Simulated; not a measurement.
**C3H4F2 (SMILES C/C(F)=C/F): BCCD(T)/def2-SVP**

What is the energy change on altering one bond length of C3H4F2 at BCCD(T)/def2-SVP? 

The calculation is run with an electronic-structure code.

56 further runs of the same task are left out: 56 set aside as unsound or not needed.

## (1) The system as given

The species is C3H4F2 (9 atoms), meant as a singlet with charge 0. SMILES: `C/C(F)=C/F`. The coordinates come from a PBE0-D4/def2-TZVP relaxation.

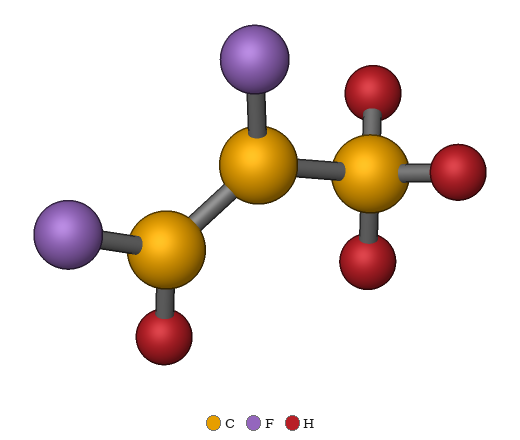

Viewed from a chosen angle; carbon amber, fluorine purple, hydrogen red.

## (2) The energy at BCCD(T)/def2-SVP

Input file job.yaml:

```yaml
crystal:
  periodic: [false, false, false]
  atoms:
    - {symbol: C, position_ang: [0.766000, -0.538500, 0.678800]}
    - {symbol: C, position_ang: [0.118800, 0.302000, -0.350000]}
    - {symbol: F, position_ang: [0.973700, 0.962100, -1.142100]}
    - {symbol: C, position_ang: [-1.184900, 0.440400, -0.533100]}
    - {symbol: F, position_ang: [-1.690600, 1.221500, -1.488200]}
    - {symbol: H, position_ang: [1.405700, -1.291600, 0.210700]}
    - {symbol: H, position_ang: [1.392600, 0.072900, 1.333800]}
    - {symbol: H, position_ang: [0.016700, -1.045800, 1.286400]}
    - {symbol: H, position_ang: [-1.924000, -0.065400, 0.072700]}
basis:
  gaussian:
    orbitals: def2-SVP
correlation:
  method: bccd_t
  frozen_orbitals: {C: 1, F: 1, H: 0}
accuracy: high
scf:
  omitted_lower_state_checks: [cluster_reference, increment]
```

Launch:

```
dft run job.yaml --threads 1 --pin off --max-ram 3480MiB --events-out events.jsonl --progress --plain --runs-dir runs
```

What it wrote, shortened:

```text
Warning: RAYON_NUM_THREADS=1 ignored (pool sized by the plan → 1); use --threads N
Functional definition: HF
  name "HF"
[...]
2116 factors; integrals over basis functions are off by at most 5.6e-9 eV
[...]
mean field -8558.60919337 eV, -314.5230866226 hartree, gradient 2.9e-8 eV, S^2 0.000000; 0 other end points of the search recorded, 0 dependent functions left out
5 core orbitals not correlated: weight in the atoms' cores, before any rotation towards them, 1.000 or more for the frozen orbitals, at most 0.000 for the correlated occupied ones
reference -8558.60919337 eV, -314.5230866226 hartree; 15, 15 occupied and 70, 70 virtual orbitals, 2116 factors
second order -20.87201635 eV of doubles, -0.00000000 eV of singles
cycle   1  -21.23378056 eV  change   -3.6e-1 eV  update   1.0e-1
[...]
cycle  21  -21.81958506 eV  change   -1.1e-9 eV  update  8.9e-10
perturbative correction -0.62056551 eV, -0.0228053620 hartree
Total energy: -8581.04934395 eV, -315.3477469459 hartree
Checks for a lower state left out: cluster_reference, increment
```

Run time: 19 s. Hardware: 1 thread of AMD EPYC 9R45 (Zen 5), shared host; peak memory 0.87 GiB.

## (3) The distorted shape, same level

Input file job.yaml:

```yaml
basis:
  gaussian:
    orbitals: def2-SVP
crystal:
  periodic: [false, false, false]
  atoms:
    - {symbol: C, position_ang: [1.283740, -1.210874, 1.501808]}
    - {symbol: C, position_ang: [0.118800, 0.302000, -0.350000]}
    - {symbol: F, position_ang: [0.973700, 0.962100, -1.142100]}
    - {symbol: C, position_ang: [-1.184900, 0.440400, -0.533100]}
    - {symbol: F, position_ang: [-1.690600, 1.221500, -1.488200]}
    - {symbol: H, position_ang: [1.923440, -1.963974, 1.033708]}
    - {symbol: H, position_ang: [1.910340, -0.599474, 2.156808]}
    - {symbol: H, position_ang: [0.534440, -1.718174, 2.109408]}
    - {symbol: H, position_ang: [-1.924000, -0.065400, 0.072700]}
correlation:
  method: bccd_t
  frozen_orbitals: {C: 1, F: 1, H: 0}
accuracy: high
scf:
  omitted_lower_state_checks: [cluster_reference, increment]
```

Launch:

```
dft run job.yaml --threads 1 --pin off --max-ram 3480MiB --events-out events.jsonl --progress --plain --runs-dir runs
```

What it wrote, shortened:

```text
Warning: RAYON_NUM_THREADS=1 ignored (pool sized by the plan → 1); use --threads N
[... 2 set-up lines as earlier in the session ...]
[...]
2055 factors; integrals over basis functions are off by at most 1.0e-8 eV
[...]
mean field -8553.24830117 eV, -314.3260774679 hartree, gradient 8.1e-9 eV, S^2 0.000000; 0 other end points of the search recorded, 0 dependent functions left out; unrestricted orbitals would lower it
5 core orbitals not correlated: weight in the atoms' cores, before any rotation towards them, 1.000 or more for the frozen orbitals, at most 0.000 for the correlated occupied ones
reference -8553.24830117 eV, -314.3260774679 hartree; 15, 15 occupied and 70, 70 virtual orbitals, 2055 factors
second order -21.46752242 eV of doubles, -0.00000000 eV of singles
cycle   1  -21.70175619 eV  change   -2.3e-1 eV  update   1.5e-1
[...]
cycle  27  -22.64230987 eV  change  -7.3e-10 eV  update  4.6e-10
perturbative correction -0.93975182 eV, -0.0345352424 hartree
Total energy: -8576.83036286 eV, -315.1927022507 hartree
Checks for a lower state left out: cluster_reference, increment
```

Run time: 23 s. Hardware: 1 thread of AMD EPYC 9R45 (Zen 5), shared host; peak memory 0.85 GiB.

## (4) Results

Level: BCCD(T)/def2-SVP, 5 core orbitals frozen.

| quantity | value |
| --- | --- |
| first shape: total energy | -315.34775 Eh |
| first shape: correlation energy (5 core orbitals frozen) | -824.7 mEh |
| first shape: (T) correction | -22.81 mEh |
| distorted shape: total energy | -315.19270 Eh |
| distorted shape: correlation energy (5 core orbitals frozen) | -866.6 mEh |
| distorted shape: (T) correction | -34.54 mEh |
| energy change with the C1–C2 bond stretched from 1.478 to 2.660 Å | 4.219 eV |

With the C1–C2 bond stretched from 1.478 to 2.660 Å the energy rises by 4.22 eV (407 kJ/mol). The first shape isn't relaxed at this level, so the change isn't measured from a minimum. A restricted reference can't describe the breaking bond well at this length. The triples (first shape) make up 2.8 % of the correlation energy. The restricted solution (distorted shape) is unstable to spin breaking: an unrestricted one lies lower. The triples (distorted shape) make up 4.0 % of the correlation energy.
